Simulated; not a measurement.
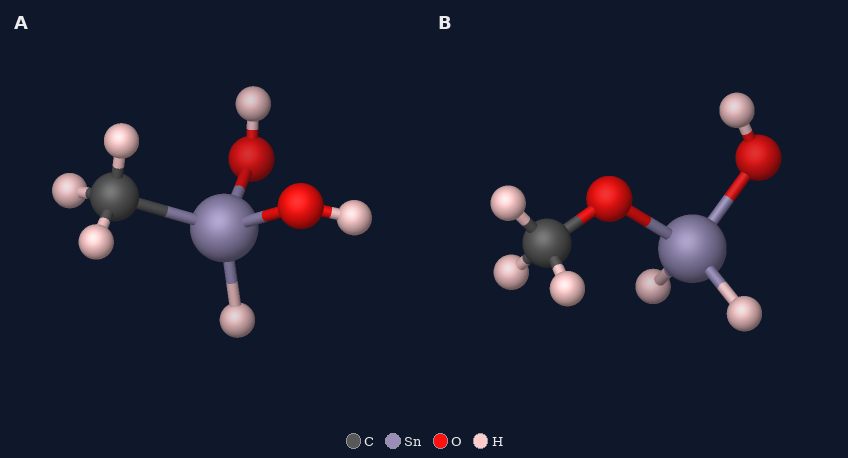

2 stationary structures of one formula. Geometries: PBE0-D4/def2-TZVP. Electronic energies: RHF-MP2 (frozen core)/def2-QZVPP, without zero-point energy. No frequency run is at hand to confirm each as a minimum. Each is one conformer, not always the lowest.

### Rank them by energy, lowest first.

A is lowest; B lies 115.2 kJ/mol above it. A is `[CH3][SnH]([OH])[OH]`, B is `C[O][SnH2][OH]`.

Cost: of two timed runs behind this (MP2/def2-QZVPP single point), the shorter took 4 s of wall time and the longer 5.5 s, on one NVIDIA H100 GPU, with 2 threads of AMD EPYC 7R13. Shared hosts and GPUs; development build.
